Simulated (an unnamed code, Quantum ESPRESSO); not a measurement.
# Ti(0001), 4 layers against a metal electrode, part 2 of 6

Wanted: the capacitance of Ti(0001), 4 layers by the effective screening medium.

Quantum ESPRESSO 7.5; plane-wave DFT, PBE, GBRV ultrasoft pseudopotentials; geometry by the unnamed code with PAW datasets.

So far. Step 2 (Geometry from the unnamed code): The relaxation lowers the energy by 14 meV an atom. Held were the atoms numbered 1 and 2; the forces quoted are those on the free ones.

## 3. Ground state: charge -0.0226 e

ESM with bc3 puts vacuum below and a metal electrode at the cell's upper end, z = c/2, which holds the counter charge and sets the zero of potential. tot_charge counts missing electrons, so a negative value adds electrons. The energies and forces that the log prints for charged cells are not used here.

Level of this step: plane-wave DFT, PBE, GBRV ultrasoft pseudopotentials (Quantum ESPRESSO 7.5).

Contents of q0.in:

```
&control
  prefix = 'q0'
  outdir = './out'
  pseudo_dir = './pseudo'
  calculation = 'scf'
  tprnfor = .true.
/
&system
  ibrav = 0
  nat = 4
  ntyp = 1
  ecutwfc = 40
  ecutrho = 200
  occupations = 'smearing'
  smearing = 'mv'
  degauss = 0.02
  assume_isolated = 'esm'
  esm_bc = 'bc3'
  tot_charge = -0.0226
/
&electrons
  conv_thr = 1e-08
  mixing_beta = 0.4
  electron_maxstep = 120
  mixing_mode = 'local-TF'
/
ATOMIC_SPECIES
  Ti  47.8670  ti_pbe_v1.4.uspp.F.UPF
CELL_PARAMETERS angstrom
  2.95000000002073 0.00000000000000 0.00000000000000
  1.47500000001037 2.55477494118205 0.00000000000000
  0.00000000000000 0.00000000000000 22.02690000000000
ATOMIC_POSITIONS crystal
  Ti  0.666666666667 0.666666666667 -0.134194748211
  Ti  0.000000000000 0.000000000000 -0.027856588911
  Ti  0.666666666667 0.666666666667 0.081230747721
  Ti  -0.000000000000 0.000000000000 0.179593783028
K_POINTS automatic
  12 12 1 0 0 0
```

Run with:

```console
$ OMP_NUM_THREADS=1 mpirun -n 4 pw.x -nk 4 -in q0.in > q0.out
```

Log:

```text
Program PWSCF v.7.5 starts
[citation notice left out]

     Parallel version (MPI & OpenMP), running on       4 processor cores
     Number of MPI processes:                 4
     Threads/MPI process:                     1

     MPI processes distributed on     1 nodes
[...]
Current dimensions of program PWSCF are:
     Max number of different atomic species (ntypx) = 10
     Max number of k-points (npk) =  40000
     Max angular momentum in pseudopotentials (lmaxx) =  4
     Message from routine setup:
     using ibrav=0 with symmetry is DISCOURAGED, use correct ibrav instead

     K-points division:     npool     =       4
     Subspace diagonalization in iterative solution of the eigenvalue problem:
     a serial algorithm will be used

     G-vector sticks info
     --------------------
     sticks:   dense  smooth     PW     G-vecs:    dense   smooth      PW
     Sum         433     349    109                53587    38363    7031

     Using Slab Decomposition

     bravais-lattice index     =            0
     lattice parameter (alat)  =       5.5747  a.u.
     unit-cell volume          =    1120.2750 (a.u.)^3
     number of atoms/cell      =            4
     number of atomic types    =            1
     number of electrons       =        48.02
     number of Kohn-Sham states=           29
     kinetic-energy cutoff     =      40.0000  Ry
     charge density cutoff     =     200.0000  Ry
     scf convergence threshold =      1.0E-08
     mixing beta               =       0.4000
     number of iterations used =            8  local-TF  mixing
     Exchange-correlation=  SLA  PW   PBX  PBC
                           (   1   4   3   4   0   0   0)

     Effective Screening Medium Method
     =================================
     Boundary Conditions: Vacuum-Slab-Metal
     total charge in unit cell        =  -0.0226
     grid points for fit at edges     =        4

     celldm(1)=   5.574692  celldm(2)=   0.000000  celldm(3)=   0.000000
     celldm(4)=   0.000000  celldm(5)=   0.000000  celldm(6)=   0.000000

     crystal axes: (cart. coord. in units of alat)
               a(1) = (   1.000000   0.000000   0.000000 )
               a(2) = (   0.500000   0.866025   0.000000 )
               a(3) = (   0.000000   0.000000   7.466746 )

     reciprocal axes: (cart. coord. in units 2 pi/alat)
               b(1) = (  1.000000 -0.577350  0.000000 )
               b(2) = (  0.000000  1.154701  0.000000 )
               b(3) = (  0.000000  0.000000  0.133927 )

     PseudoPot. # 1 for Ti read from file:
     ./pseudo/ti_pbe_v1.4.uspp.F.UPF
     Pseudo is Ultrasoft + core correction, Zval = 12.0
     Generated by new atomic code, or converted to UPF format
     Using radial grid of  851 points,  6 beta functions with:
                l(1) =   0
                l(2) =   0
                l(3) =   1
                l(4) =   1
                l(5) =   2
                l(6) =   2
     Q(r) pseudized with  6 coefficients,  rinner =    1.000   1.000   1.000
                                                       1.000   1.000

     atomic species   valence    mass     pseudopotential
     Ti               12.00    47.86700     Ti( 1.00)

      6 Sym. Ops. (no inversion) found

   Cartesian axes

     site n.     atom                  positions (alat units)
         1        Ti     tau(   1) = (   1.0000000   0.5773503  -1.0019981  )
         2        Ti     tau(   2) = (   0.0000000   0.0000000  -0.2079981  )
         3        Ti     tau(   3) = (   1.0000000   0.5773503   0.6065293  )
         4        Ti     tau(   4) = (   0.0000000   0.0000000   1.3409811  )

     number of k points=    19  Marzari-Vanderbilt smearing, width (Ry)=  0.0200
                       cart. coord. in units 2pi/alat
        k(    1) = (   0.0000000   0.0000000   0.0000000), wk =   0.0138889
        k(    2) = (   0.0000000   0.0962250   0.0000000), wk =   0.0833333
        k(    3) = (   0.0000000   0.1924501   0.0000000), wk =   0.0833333
        k(    4) = (   0.0000000   0.2886751   0.0000000), wk =   0.0833333
        k(    5) = (   0.0000000   0.3849002   0.0000000), wk =   0.0833333
        k(    6) = (   0.0000000   0.4811252   0.0000000), wk =   0.0833333
        k(    7) = (   0.0000000  -0.5773503   0.0000000), wk =   0.0416667
        k(    8) = (   0.0833333   0.1443376   0.0000000), wk =   0.0833333
        k(    9) = (   0.0833333   0.2405626   0.0000000), wk =   0.1666667
        k(   10) = (   0.0833333   0.3367877   0.0000000), wk =   0.1666667
[...]
k(   19) = (   0.3333333  -0.5773503   0.0000000), wk =   0.0277778

     Dense  grid:    53587 G-vectors     FFT dimensions: (  25,  25, 192)

     Smooth grid:    38363 G-vectors     FFT dimensions: (  24,  24, 180)

     Check: negative core charge=   -0.000004

     Initial potential from superposition of free atoms

     starting charge      43.9998, renormalised to      48.0226

     negative rho (up, down):  8.932E-03 0.000E+00
     Starting wfcs are   40 randomized atomic wfcs

     Self-consistent Calculation

     iteration #  1     ecut=    40.00 Ry     beta= 0.40
     Davidson diagonalization with overlap
     ethr =  1.00E-02,  avg # of iterations =  7.1

     negative rho (up, down):  1.004E-02 0.000E+00

     total energy              =    -476.85500722 Ry
     estimated scf accuracy    <       9.76177323 Ry

     iteration #  2     ecut=    40.00 Ry     beta= 0.40
[...]
negative rho (up, down):  1.335E-02 0.000E+00

[...]
total energy              =    -476.63754329 Ry
     estimated scf accuracy    <       1.70324667 Ry

     iteration #  3     ecut=    40.00 Ry     beta= 0.40
[...]
negative rho (up, down):  1.550E-02 0.000E+00

[...]
total energy              =    -476.59071103 Ry
     estimated scf accuracy    <       0.39737324 Ry

     iteration #  4     ecut=    40.00 Ry     beta= 0.40
[...]
c_bands:  2 eigenvalues not converged
     c_bands:  2 eigenvalues not converged
[...]
negative rho (up, down):  1.565E-02 0.000E+00

[...]
total energy              =    -476.83593755 Ry
     estimated scf accuracy    <       0.81839150 Ry

[...]
iteration #  8     ecut=    40.00 Ry     beta= 0.40
[...]
c_bands:  2 eigenvalues not converged
     c_bands:  5 eigenvalues not converged
[...]
negative rho (up, down):  2.602E-02 0.000E+00

[...]
total energy              =    -476.84104253 Ry
     estimated scf accuracy    <       0.16849990 Ry

     iteration #  9     ecut=    40.00 Ry     beta= 0.40
[...]
c_bands:  3 eigenvalues not converged
[...]
negative rho (up, down):  2.698E-02 0.000E+00

[...]
total energy              =    -476.85415385 Ry
     estimated scf accuracy    <       1.07696350 Ry

     iteration # 10     ecut=    40.00 Ry     beta= 0.40
[...]
negative rho (up, down):  2.819E-02 0.000E+00

[...]
total energy              =    -476.83993365 Ry
     estimated scf accuracy    <       0.71261679 Ry

     iteration # 11     ecut=    40.00 Ry     beta= 0.40
[...]
negative rho (up, down):  2.755E-02 0.000E+00

[...]
total energy              =    -476.85201432 Ry
     estimated scf accuracy    <       0.02709610 Ry

     iteration # 12     ecut=    40.00 Ry     beta= 0.40
[...]
c_bands:  1 eigenvalues not converged
     c_bands:  2 eigenvalues not converged
     c_bands:  3 eigenvalues not converged
[...]
negative rho (up, down):  2.603E-02 0.000E+00

[...]
total energy              =    -476.86039121 Ry
     estimated scf accuracy    <       0.01363253 Ry

[... 25 further iterations ...]
     iteration # 38     ecut=    40.00 Ry     beta= 0.40
[...]
negative rho (up, down):  4.521E-03 0.000E+00

[...]
total energy              =    -476.86910295 Ry
     estimated scf accuracy    <       0.00001707 Ry

     iteration # 39     ecut=    40.00 Ry     beta= 0.40
[...]
negative rho (up, down):  4.464E-03 0.000E+00

[...]
total energy              =    -476.86914435 Ry
     estimated scf accuracy    <       0.00000870 Ry

     iteration # 40     ecut=    40.00 Ry     beta= 0.40
[...]
negative rho (up, down):  4.460E-03 0.000E+00

[...]
total energy              =    -476.86914499 Ry
     estimated scf accuracy    <       0.00000092 Ry

     iteration # 41     ecut=    40.00 Ry     beta= 0.40
[...]
negative rho (up, down):  4.452E-03 0.000E+00

[...]
total energy              =    -476.86913370 Ry
     estimated scf accuracy    <       0.00000025 Ry

     iteration # 42     ecut=    40.00 Ry     beta= 0.40
[...]
negative rho (up, down):  4.437E-03 0.000E+00

[...]
total energy              =    -476.86911165 Ry
     estimated scf accuracy    <       0.00000006 Ry

     iteration # 43     ecut=    40.00 Ry     beta= 0.40
[...]
c_bands:  3 eigenvalues not converged
     c_bands:  2 eigenvalues not converged
     c_bands:  1 eigenvalues not converged
[...]
negative rho (up, down):  4.436E-03 0.000E+00

[...]
total energy              =    -476.86910490 Ry
     estimated scf accuracy    <       0.00000009 Ry

     iteration # 44     ecut=    40.00 Ry     beta= 0.40
[...]
negative rho (up, down):  4.433E-03 0.000E+00

[...]
total energy              =    -476.86910414 Ry
     estimated scf accuracy    <       0.00000014 Ry

     iteration # 45     ecut=    40.00 Ry     beta= 0.40
[...]
negative rho (up, down):  4.434E-03 0.000E+00

[...]
total energy              =    -476.86910723 Ry
     estimated scf accuracy    <       0.00000002 Ry

     iteration # 46     ecut=    40.00 Ry     beta= 0.40
[...]
negative rho (up, down):  4.433E-03 0.000E+00

[...]
total energy              =    -476.86911061 Ry
     estimated scf accuracy    <       0.00000002 Ry

     iteration # 47     ecut=    40.00 Ry     beta= 0.40
[...]
negative rho (up, down):  4.432E-03 0.000E+00

[...]
End of self-consistent calculation

          k = 0.0000 0.0000 0.0000 (  4847 PWs)   bands (ev):

   -58.8695 -58.7860 -58.6696 -58.5625 -35.3174 -35.2437 -34.9236 -34.8351
   -34.8351 -34.7609 -34.7609 -34.6619 -34.6567 -34.6567 -34.5682 -34.5682
    -7.6549  -6.7090  -5.5087  -4.7046  -2.1905  -1.9485  -1.4912  -1.4176
    -1.2659  -1.2576  -1.1922  -1.1883  -1.0937

          k = 0.0000 0.0962 0.0000 (  4833 PWs)   bands (ev):

   -58.8647 -58.7806 -58.6652 -58.5591 -35.3067 -35.2382 -34.9343 -34.8600
   -34.8424 -34.7951 -34.7691 -34.6921 -34.6637 -34.6508 -34.5942 -34.5736
    -7.4664  -6.5274  -5.3351  -4.5404  -2.2368  -1.9731  -1.6799  -1.5587
    -1.3571  -1.2765  -1.1610  -1.1031  -1.0802

          k = 0.0000 0.1925 0.0000 (  4814 PWs)   bands (ev):

   -58.8515 -58.7656 -58.6528 -58.5499 -35.2776 -35.2244 -34.9846 -34.9253
   -34.8623 -34.8614 -34.7914 -34.7671 -34.6826 -34.6635 -34.6487 -34.5885
    -6.9276  -6.0181  -4.8610  -4.1028  -2.4550  -2.1930  -2.0569  -1.7530
    -1.6451  -1.4736  -1.1998  -0.9751  -0.9368

          k = 0.0000 0.2887 0.0000 (  4808 PWs)   bands (ev):

   -58.8336 -58.7450 -58.6359 -58.5374 -35.2405 -35.2101 -35.0814 -35.0286
   -34.9159 -34.8895 -34.8561 -34.8215 -34.7358 -34.7081 -34.6629 -34.6090
    -6.1272  -5.3074  -4.2779  -3.6200  -2.7870  -2.5156  -2.3991  -2.0423
    -1.8927  -1.5122  -1.2346  -1.0564  -0.8990

          k = 0.0000 0.3849 0.0000 (  4782 PWs)   bands (ev):

   -58.8155 -58.7243 -58.6187 -58.5252 -35.2250 -35.2070 -35.1763 -35.1330
   -34.9818 -34.9164 -34.9137 -34.8514 -34.7830 -34.7334 -34.6844 -34.6298
    -5.2443  -4.6584  -3.9922  -3.5186  -3.0472  -2.7564  -2.6226  -1.9283
    -1.8196  -1.4453  -1.1349  -1.0447  -1.0237

          k = 0.0000 0.4811 0.0000 (  4776 PWs)   bands (ev):

   -58.8022 -58.7090 -58.6059 -58.5164 -35.2739 -35.2372 -35.2189 -35.1759
   -35.0229 -34.9361 -34.9352 -34.8730 -34.8028 -34.7517 -34.7068 -34.6451
    -4.5765  -4.3145  -4.0306  -3.7088  -3.2361  -2.9158  -2.6544  -1.8047
    -1.5518  -1.1749  -1.0161  -0.8819  -0.6461

[...]
the Fermi energy is    -1.8951 ev

!    total energy              =    -476.86911059 Ry
     estimated scf accuracy    <          1.8E-09 Ry
     smearing contrib. (-TS)   =      -0.00371531 Ry
     internal energy E=F+TS    =    -476.86539528 Ry

     The total energy is F=E-TS. E is the sum of the following terms:
     one-electron contribution =  -36601.21312995 Ry
     hartree contribution      =   18289.53029133 Ry
     xc contribution           =     -71.98605801 Ry
     ewald contribution        =   17906.80350136 Ry

     convergence has been achieved in  47 iterations

     negative rho (up, down):  4.432E-03 0.000E+00

     Forces acting on atoms (cartesian axes, Ry/au):

     atom    1 type  1   force =     0.00000000    0.00000000    0.02541734
     atom    2 type  1   force =     0.00000000    0.00000000   -0.02591580
     atom    3 type  1   force =     0.00000000    0.00000000    0.00141745
     atom    4 type  1   force =     0.00000000    0.00000000   -0.00056944

     Total force =     0.036332     Total SCF correction =     0.000204

[...]
=------------------------------------------------------------------------------=
   JOB DONE.
=------------------------------------------------------------------------------=
[...]
```

Numbers from this step:

```
Fermi energy                                                   : -1.895 eV
vacuum line at the lower end of the cell, over the Fermi level : 4.448 eV
slope of the potential above                                   : -0.5442 eV/Å
vacuum line at the upper end of the cell, over the Fermi level : 1.894 eV
```

The potential energy, planar mean oscillates, so the rows of the table below give means over windows of 2.41 Å about each position, cut where the curve ends. Its maxima inside the range that stand out by 2 % of the span (Å: eV): -1.8: -0.235, 0.6: -0.0707, 2.9: -1.35, 6.5: 4.01. Its minima: -3.0: -19.6, -0.6: -19.3, 1.8: -19.2, 4.0: -19.4.

Electrostatic potential energy of an electron; zero at the Fermi level. The potential energy, planar mean by z; means over each step:

```csv
z (Å),"potential energy, planar mean (eV)"
-9.80,4.45
-7.39,4.44
-4.98,2.94
-2.57,-8.65
-0.16,-8.41
2.25,-9.20
4.66,-6.85
7.07,3.79
9.48,2.73
```

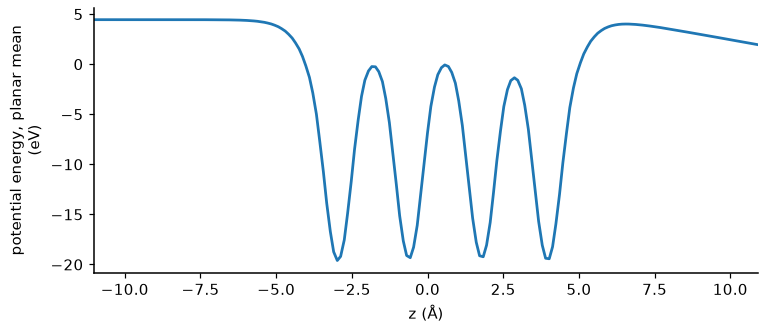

Potential energy, planar mean, plotted against z.

Routines nest. By routine:

```csv
routine,calls
PWSCF,1
electrons,1
c_bands,47
cegterg,236
h_psi,1889
fftw,44337
vloc_psi,1889
mix_rho,47
sum_band,47
ffts,5753
calbec,2144
add_vuspsi,1889
s_psi,1889
h_psi:calbec,1889
```

The run needed 47 iterations to bring the estimated error under 1e-08 Ry.

Inside the slab this potential holds the local part of the pseudopotentials, which can be repulsive at the nuclei; only its value in the vacuum has a meaning of its own.

Gauss's law asks for a slope of 180.95 q/A = -0.543 eV/Å in the gap; the run gives -0.544.

[end of part 2 of 6]

[Logs are printed without paths, hosts, clocks, repeated set-up lines and the standing remarks that a program may print on its own settings, such as how far it seeks lower states.]

[Hosts, paths, dates, database ids (printed as entryN), source tags and the programs' standing remarks are cut or masked in the printed files.]

[Maps of the electrostatic potential energy from the unnamed code leave out the sawtooth potential of an applied field or a dipole correction, so their vacuum need not be flat; planar profiles and work functions include it.]
